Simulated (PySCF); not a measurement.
# Spin–spin coupling calculation of C₄H₁₁NOSi

The run: spin–spin coupling calculation of C₄H₁₁NOSi. Method and program: PBE0/6-311G** indirect spin-spin coupling, non-relativistic, IEF-PCM tetrahydrofuran (PySCF 2.14.0).

The geometry comes from this level: GFN2-xTB. It belongs to a series of runs on one base structure; here: solvent tetrahydrofuran; PBE0/6-311G**. Figures and captions count atoms from 1; the log counts them from 0 in places.

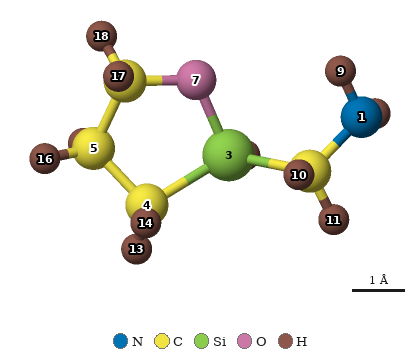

The structure as given in the input (ball-and-stick view, seen on its broad side; atoms are numbered from 1 in the order of the input).

## The input
```
{"job": {"kind": "j", "xc": "PBE0", "basis": "6-311G**", "solvent": "tetrahydrofuran"}, "charge": 0, "multiplicity": 1}
N     -3.080577     0.386865    -0.138546
C     -2.077400    -0.578513    -0.588730
Si    -0.375610    -0.314812     0.226999
C      1.165223    -1.139816    -0.517738
C      2.184870    -0.022910    -0.313605
C      1.458385     1.303283    -0.545469
O      0.135946     1.215004    -0.066556
H     -3.194855     0.315261     0.867017
H     -2.746202     1.326005    -0.329374
H     -2.029712    -0.500104    -1.677156
H     -2.462044    -1.572503    -0.359518
H     -0.468702    -0.514926     1.681395
H      1.487873    -2.057658    -0.036768
H      1.040971    -1.350983    -1.579592
H      2.537941    -0.050657     0.718338
H      3.047721    -0.104983    -0.975010
H      1.415609     1.537654    -1.615002
H      1.951803     2.130112    -0.027099
```

The first line tells a small driver script what to run in PySCF; the rest is the geometry in Å.

Machine: 1 CPU thread, shared host.

Launched with:
```bash
OMP_NUM_THREADS=1 python <driver script> task.json out
```

## The program's output
```
coarse grid: 14936 points
cycle   1  E = -578.0636113430  dE =  8.243e-01  |g| = 7.636e-01  |ddm| = 3.200e+00
cycle   2  E = -577.9486087328  dE =  1.150e-01  |g| = 1.101e+00  |ddm| = 1.687e+00
cycle   3  E = -578.1743412351  dE = -2.257e-01  |g| = 1.117e-01  |ddm| = 1.159e+00
cycle   4  E = -578.1763365574  dE = -1.995e-03  |g| = 4.794e-02  |ddm| = 1.140e-01
cycle   5  E = -578.1768404360  dE = -5.039e-04  |g| = 6.907e-03  |ddm| = 3.906e-02
cycle   6  E = -578.1768491986  dE = -8.763e-06  |g| = 2.429e-03  |ddm| = 6.167e-03
final grid: 138056 points
cycle   7  E = -578.1752822814  dE = -3.592e-05  |g| = 1.191e-02  |ddm| = 2.694e-02
cycle   8  E = -578.1752571540  dE =  2.513e-05  |g| = 1.652e-02  |ddm| = 1.872e-02
cycle   9  E = -578.1753099868  dE = -5.283e-05  |g| = 1.343e-03  |ddm| = 1.170e-02
cycle  10  E = -578.1753103180  dE = -3.312e-07  |g| = 2.467e-04  |ddm| = 1.290e-03
cycle  11  E = -578.1753103297  dE = -1.163e-08  |g| = 7.386e-05  |ddm| = 2.251e-04
cycle  12  E = -578.1753103307  dE = -1.025e-09  |g| = 2.436e-05  |ddm| = 6.345e-05
cycle  13  E = -578.1753103308  dE = -1.240e-10  |g| = 3.441e-06  |ddm| = 1.850e-05
```

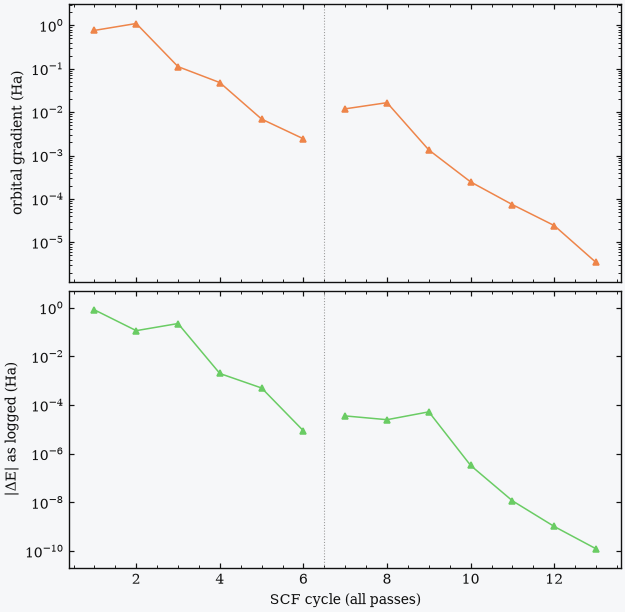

Convergence of the self-consistent field: orbital gradient and size of the energy change against the SCF cycle. The dotted line marks the change from a coarse to the final integration grid. The first 6 cycles use a coarse grid, the final grid takes over at cycle 7, and the field converges after 13 cycles in all.

```
converged SCF energy = -578.1753103308

Indirect spin-spin couplings (Hz)
  i      j    bonds     total        FC       PSO       DSO        SD
  0 N    1 C    1     -2.947    -1.513    -0.594    -0.078    -0.762
  0 N    2 Si   2     -0.474    -0.018    -0.393     0.003    -0.065
  0 N    3 C    3      0.711     0.695     0.033     0.026    -0.043
  0 N    6 O    3      0.087     0.103    -0.009     0.004    -0.011
  0 N    7 H    1    -57.272   -54.287    -2.511    -0.278    -0.196
  0 N    8 H    1    -57.226   -54.319    -2.438    -0.285    -0.184
  0 N    9 H    2     -1.433    -1.160    -0.319     0.058    -0.011
  0 N   10 H    2     -0.884    -0.597    -0.337     0.067    -0.017
  0 N   11 H    3     -0.870    -0.919    -0.004     0.024     0.030
  1 C    2 Si   1    -54.719   -55.020     1.905    -0.128    -1.476
  1 C    3 C    2      3.718     3.859    -0.133    -0.009         -
  1 C    4 C    3      0.773     0.818     0.015    -0.060         -
  1 C    5 C    3      1.336     1.366     0.029    -0.059         -
  1 C    6 O    2     -3.923    -3.921     0.001    -0.003         -
  1 C    7 H    2     -2.785    -3.000     0.527    -0.312         -
  1 C    8 H    2     -2.868    -3.057     0.470    -0.280         -
  1 C    9 H    1    123.866   122.095     0.800     0.971         -
  1 C   10 H    1    119.377   117.547     0.879     0.951         -
  1 C   11 H    2     12.876    13.113    -0.102    -0.135         -
  1 C   12 H    3      0.240     0.345     0.058    -0.164         -
  1 C   13 H    3      0.613     0.612    -0.107     0.108         -
  1 C   14 H    4     -0.204    -0.064     0.154    -0.293         -
  1 C   15 H    4      0.475     0.561     0.167    -0.253         -
  1 C   17 H    4      0.228     0.335     0.215    -0.322         -
  2 Si   3 C    1    -39.340   -40.178     2.140    -0.128    -1.174
  2 Si   4 C    2     -0.104    -0.319     0.219    -0.028     0.024
  2 Si   5 C    2     -1.878    -2.381     0.494     0.014    -0.006
  2 Si   6 O    1    -27.492   -21.757    -6.577     0.072     0.770
  2 Si   7 H    3     -1.898    -2.019     0.137    -0.080     0.064
  2 Si   8 H    3     -2.207    -2.400     0.234    -0.074     0.033
  2 Si   9 H    2      2.336     2.334     0.110     0.013    -0.121
  2 Si  10 H    2     -1.056    -0.992     0.120     0.003    -0.187
  2 Si  11 H    1   -177.082  -177.801     1.155    -0.468     0.032
  2 Si  12 H    2      1.083     1.062     0.235     0.053    -0.268
  2 Si  13 H    2      5.235     5.027     0.304     0.015    -0.111
  2 Si  14 H    3     -0.498    -0.716     0.163    -0.017     0.072
  2 Si  15 H    3    -10.128   -10.228    -0.237     0.298     0.040
  2 Si  16 H    3     -0.185    -0.465     0.040     0.210     0.030
  2 Si  17 H    3     -6.621    -6.735    -0.182     0.333    -0.037
  3 C    4 C    1     27.549    27.649    -0.340     0.240         -
  3 C    5 C    2     -0.168    -0.004    -0.209     0.045         -
  3 C    6 O    2     -0.087    -0.478     0.396    -0.005         -
  3 C    7 H    4     -0.373    -0.235     0.122    -0.260         -
  3 C    8 H    4     -0.351    -0.201     0.075    -0.225         -
  3 C    9 H    3     -0.464    -0.430    -0.079     0.045         -
  3 C   10 H    3     -0.576    -0.503    -0.017    -0.056         -
  3 C   11 H    2      7.967     8.233    -0.101    -0.165         -
  3 C   12 H    1    121.786   119.575     1.271     0.941         -
  3 C   13 H    1    116.515   114.211     1.316     0.988         -
  3 C   14 H    2     -2.754    -2.812     0.089    -0.032         -
  3 C   15 H    2     -3.803    -3.838     0.164    -0.129         -
  3 C   16 H    3      0.813     0.776     0.074    -0.038         -
  3 C   17 H    3      5.404     5.492     0.335    -0.423         -
  4 C    5 C    1     30.845    31.144    -0.554     0.256         -
  4 C    6 O    2      0.846     0.567     0.292    -0.014         -
  4 C   10 H    4     -0.306    -0.211     0.166    -0.262         -
  4 C   11 H    3     -0.452    -0.367     0.024    -0.108         -
  4 C   12 H    2     -3.640    -3.679     0.122    -0.083         -
  4 C   13 H    2     -4.505    -4.529     0.074    -0.049         -
  4 C   14 H    1    117.489   115.609     0.886     0.994         -
  4 C   15 H    1    124.943   123.188     0.823     0.932         -
  4 C   16 H    2     -1.738    -1.639    -0.041    -0.058         -
  4 C   17 H    2     -1.522    -1.432     0.002    -0.092         -
  5 C    6 O    1     18.332    19.511    -1.021    -0.158         -
  5 C    9 H    4     -0.212    -0.155     0.039    -0.096         -
  5 C   11 H    3      0.774     0.951     0.145    -0.322         -
  5 C   12 H    3      8.910     8.992     0.324    -0.406         -
  5 C   13 H    3      0.208     0.268    -0.056    -0.003         -
  5 C   14 H    2     -5.497    -5.368    -0.143     0.014         -
  5 C   15 H    2      0.586     0.575     0.040    -0.029         -
  5 C   16 H    1    130.985   129.838     0.056     1.092         -
  5 C   17 H    1    134.421   133.337     0.030     1.053         -
  6 O    9 H    3      0.533     0.507     0.034    -0.008         -
  6 O   10 H    3     -3.187    -3.349    -0.068     0.230         -
  6 O   11 H    2     -8.751    -8.909     0.051     0.106         -
  6 O   12 H    3     -1.623    -1.769    -0.102     0.249         -
  6 O   13 H    3      0.190     0.120    -0.019     0.090         -
  6 O   14 H    3     -0.077     0.027    -0.141     0.037         -
  6 O   15 H    3     -3.171    -3.324    -0.085     0.237         -
  6 O   16 H    2     -5.495    -4.919    -0.584     0.009         -
  6 O   17 H    2     -7.917    -7.315    -0.615     0.013         -
  7 H    8 H    2    -10.619   -10.888     4.306    -4.037         -
  7 H    9 H    3     13.384    13.781     3.136    -3.533         -
  7 H   10 H    3      2.385     2.342     0.580    -0.537         -
  7 H   11 H    4      0.372     0.053    -0.930     1.249         -
  7 H   12 H    5     -0.290     0.014     0.512    -0.816         -
  7 H   13 H    5     -0.332     0.003     0.716    -1.051         -
  7 H   14 H    6     -0.239     0.008     0.378    -0.625         -
  7 H   15 H    6     -0.307    -0.041     0.747    -1.013         -
  7 H   16 H    6     -0.246     0.012     0.697    -0.955         -
  7 H   17 H    6     -0.205     0.011     0.552    -0.767         -
  8 H    9 H    3      2.085     2.053     0.556    -0.524         -
  8 H   10 H    3     13.758    14.153     3.137    -3.532         -
  8 H   11 H    4     -0.230     0.058     0.284    -0.572         -
  8 H   12 H    5     -0.334     0.053     0.773    -1.159         -
  8 H   13 H    5     -0.196     0.029     0.360    -0.585         -
  8 H   14 H    6     -0.247     0.003     0.500    -0.749         -
  8 H   15 H    6     -0.261    -0.058     0.589    -0.792         -
  9 H   10 H    2    -15.137   -15.237     1.974    -1.874         -
  9 H   11 H    3      5.219     6.129     1.330    -2.241         -
  9 H   13 H    4      0.165    -0.074    -0.885     1.124         -
  9 H   14 H    5     -0.282     0.053     0.815    -1.149         -
  9 H   15 H    5     -0.186    -0.030     0.465    -0.621         -
  9 H   17 H    5     -0.276    -0.013     0.815    -1.078         -
 10 H   11 H    3     -1.016    -0.893     0.059    -0.183         -
 10 H   14 H    5     -0.337     0.002     0.654    -0.994         -
 10 H   15 H    5     -0.388    -0.131     0.760    -1.018         -
 10 H   16 H    5     -0.361    -0.060     0.722    -1.023         -
 11 H   12 H    3      0.324     0.397    -0.083     0.010         -
 11 H   13 H    3      3.376     4.290     1.252    -2.167         -
 11 H   15 H    4     -0.917    -0.511     1.122    -1.527         -
 11 H   17 H    4     -0.551    -0.241     0.599    -0.908         -
 12 H   13 H    2    -14.370   -14.576     2.156    -1.951         -
 12 H   14 H    3      6.400     6.255    -0.134     0.278         -
 12 H   15 H    3      0.929     1.055     0.816    -0.942         -
 12 H   16 H    4     -0.841    -0.571     1.468    -1.738         -
 13 H   14 H    3     12.306    12.650     2.205    -2.549         -
 13 H   15 H    3      7.375     7.287    -0.031     0.118         -
 13 H   17 H    4     -0.795    -0.497     1.493    -1.791         -
 14 H   15 H    2    -12.346   -12.325     2.054    -2.075         -
 14 H   16 H    3     10.050    10.455     2.146    -2.552         -
 14 H   17 H    3      7.199     7.071    -0.247     0.374         -
 15 H   16 H    3      4.447     4.327    -0.130     0.250         -
 15 H   17 H    3      0.272     0.387     0.805    -0.920         -
 16 H   17 H    2     -9.357    -9.263     1.864    -1.959         -
```

## Key numbers

```tsv
quantity	value
outcome	converged
total energy	−578.175310 hartree
HOMO	−6.30 eV
LUMO	0.98 eV
dipole moment	2.44 D
wall time	52 s
peak memory	0.99 GiB
```

Settings chosen away from the usual ones: solvent tetrahydrofuran; PBE0/6-311G**.

Hardware used: one thread of Arm Neoverse V1. The machine was shared with other jobs.
